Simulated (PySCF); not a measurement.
# One shape, several levels: SbH2I (SMILES [H][Sb]([H])[I])

Wanted: a comparison of 6 runs (PBE0/STO-3G, wB97X-V/STO-3G, CCSDT/STO-3G, NEVPT2(2,2)/STO-3G, QCISD(T)/STO-3G, CCSD(T)/STO-3G) of SbH2I. The job is set up through a Python script.

Program for the calculation: PySCF 2.14.0.

2 further runs of the same task are left out: 2 set aside as unsound or not needed.

## Step 1: The molecule

SbH2I: 4 atoms, total charge 0, spin state singlet. SMILES: `[H][Sb]([H])[I]`. The shape comes from GFN2-xTB, which is rough for such elements, and wasn't checked as a minimum.

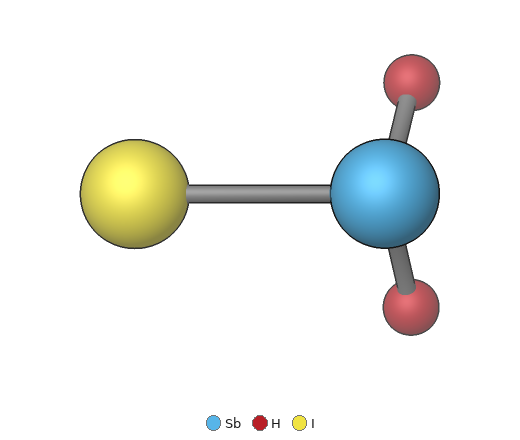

The structure, seen from a chosen angle (antimony blue, hydrogen red, iodine yellow).

## Step 2: The energy at PBE0/STO-3G (run 1)

Contents of mol.xyz:

```xyz
4

Sb     0.103120     0.190920     0.878310
H      1.480610     0.166700    -0.122450
H     -0.544890     1.386340    -0.146150
I     -1.038840    -1.743960    -0.609710
```

Contents of job.py:

```python
# SbH2I
from pyscf import gto, dft

molecule = gto.Mole()
molecule.atom = 'mol.xyz'
molecule.max_memory = 1860
molecule.verbose = 4
molecule.basis = 'sto-3g'
molecule.build()

mf = dft.RKS(molecule)
mf.xc = 'pbe0'
mf.grids.level = 5
mf.conv_tol = 1e-10
mf.kernel()
if not mf.converged:
    mf = mf.newton().run(mf.mo_coeff, mf.mo_occ)

e_final = mf.e_tot
print('E(%s) = %.9f' % ('PBE0', e_final))
```

Run with:

```
$ OMP_NUM_THREADS=1 python job.py
```

What it wrote:

```text
PySCF version 2.14.0

[... 67 lines left out ...]
converged SCF energy = -13106.9404295695
E(PBE0) = -13106.940429570
```

It took 3.6 s on 1 thread of Arm Neoverse V1, shared host; peak memory 0.3 GiB.

## Step 3: A single-point energy at wB97X-V/STO-3G (run 2)

Contents of run.py:

```python
from pyscf import gto, dft

mol = gto.M(
    atom='''
Sb     0.194869     0.360787     1.659765
H      2.797947     0.315017    -0.231397
H     -1.029693     2.619803    -0.276183
I     -1.963123    -3.295607    -1.152185
''',
    verbose=3,
    max_memory=1860,
    basis='sto-3g',
    charge=0,
    unit='bohr',
)

calc0 = dft.RKS(mol, xc='wb97x-v')
calc0.nlcgrids.level = 1
calc0.grids.level = 5
calc0.conv_tol = 1e-10
calc0.kernel()
if not calc0.converged:
    calc0 = calc0.newton().run(calc0.mo_coeff, calc0.mo_occ)

e_final = calc0.e_tot
print('Final energy', e_final)
```

Run with:

```
$ OMP_NUM_THREADS=1 python run.py
```

What it wrote:

```text
converged SCF energy = -13106.9054675975
Final energy -13106.905467597484
```

It took 24 s on 1 thread of Arm Neoverse V1, shared host; peak memory 0.3 GiB.

## Step 4: A single-point energy at CCSDT/STO-3G (run 3)

Contents of input.py:

```python
from pyscf import gto, cc

mol = gto.M(
    atom='''
Sb     0.194869     0.360787     1.659765
H      2.797947     0.315017    -0.231397
H     -1.029693     2.619803    -0.276183
I     -1.963123    -3.295607    -1.152185
''',
    verbose=4,
    max_memory=1860,
    basis='sto-3g',
    unit='bohr',
    spin=0,
    charge=0,
)

mf = mol.RHF()
mf.conv_tol = 1e-10
mf.kernel()
if not mf.converged:
    mf = mf.newton().run(mf.mo_coeff, mf.mo_occ)

mycc = cc.CCSDT(mf, frozen=36)
mycc.kernel()
e_tot = mycc.e_tot
print('E = %.10f Eh' % e_tot)
```

Run with:

```
$ OMP_NUM_THREADS=1 python input.py
```

What it wrote:

```text
PySCF version 2.14.0

[... 54 lines left out ...]
converged SCF energy = -13103.2517316368
[... 21 lines left out ...]
Init t2, MP2 energy = -13103.287671047390  E_corr(MP2) -0.035939410618
[... 12 lines left out ...]
RCCSDT converged
[... 3 lines left out ...]
E = -13103.3059220158 Eh
```

Run time: 4.5 s. Hardware: 1 thread of Arm Neoverse V1, shared host; peak memory 0.14 GiB.

Runs 4 to 5 aren't shown in full; the table further down has their settings and results.

## Step 5: The energy at CCSD(T)/STO-3G (run 6)

Contents of input.py:

```python
# SbH2I
from pyscf import gto, scf, cc

molecule = gto.M(
    atom=[
    ('Sb', (0.103120, 0.190920, 0.878310)),
    ('H', (1.480610, 0.166700, -0.122450)),
    ('H', (-0.544890, 1.386340, -0.146150)),
    ('I', (-1.038840, -1.743960, -0.609710)),
],
    spin=0,
    basis='sto-3g',
    max_memory=1860,
    charge=0,
    verbose=3,
)

mf = scf.RHF(molecule)
mf.conv_tol = 1e-10
mf.kernel()
if not mf.converged:
    mf = mf.newton().run(mf.mo_coeff, mf.mo_occ)

mycc = cc.CCSD(mf, frozen=36)
mycc.kernel()
e_t = mycc.ccsd_t()
etot = mycc.e_tot + e_t
print('Final energy', etot)
```

Run with:

```
$ OMP_NUM_THREADS=1 python input.py
```

What it wrote:

```text
converged SCF energy = -13103.2517315917
E(CCSD) = -13103.30557576669  E_corr = -0.05384417495192868
CCSD(T) correction = -0.00025391462424431
Final energy -13103.305829681316
```

Wall time 1.4 s (1 thread of Arm Neoverse V1, shared host); peak memory 0.12 GiB.

## Step 6: The series

```
run               level  nlc grid  integration grid    energy (Eh)  dipole moment (D) of the reference  HOMO energy (eV)  LUMO energy (eV)  wall time
  1         PBE0/STO-3G         –                 5  -13106.940430                                2.12             -4.59              1.52      3.6 s
  2      wB97X-V/STO-3G         1                 5  -13106.905468                                2.24             -6.86              3.67       24 s
  3        CCSDT/STO-3G         –                 –  -13103.305922                                2.36             -6.81              5.40      4.5 s
  4  NEVPT2(2,2)/STO-3G         –                 –  -13103.292435                                2.36             -6.81              5.40      2.4 s
  5     QCISD(T)/STO-3G         –                 –  -13103.305842                                2.36             -6.81              5.40      1.5 s
  6      CCSD(T)/STO-3G         –                 –  -13103.305830                                2.36             -6.81              5.40      1.4 s
```

## Step 7: What came out

| quantity | value |
| --- | --- |
| run 6: total energy | -13103.30583 Eh |
| run 6: dipole moment (Hartree–Fock density) | 2.36 D |
| run 6: HOMO energy (Hartree–Fock orbitals) | -6.81 eV |
| run 6: LUMO energy (Hartree–Fock orbitals) | 5.40 eV |
| run 6: HOMO–LUMO gap (Hartree–Fock orbitals) | 12.20 eV |
| run 6: correlation energy (36 core orbitals frozen) | -54.1 mEh |
| run 6: (T) correction | -0.25 mEh |
| run 6: T1 diagnostic | 0.004 |

What this shows: Totals of different functionals can't be ranked against each other. In runs 1, 2, 3, 4, 5, 6 the basis is minimal, so the values are rough. In runs 1, 2, 3, 4, 5, 6 relativity is left out where basis or elements ask for it. All runs together took 37 s, the longest 24 s.
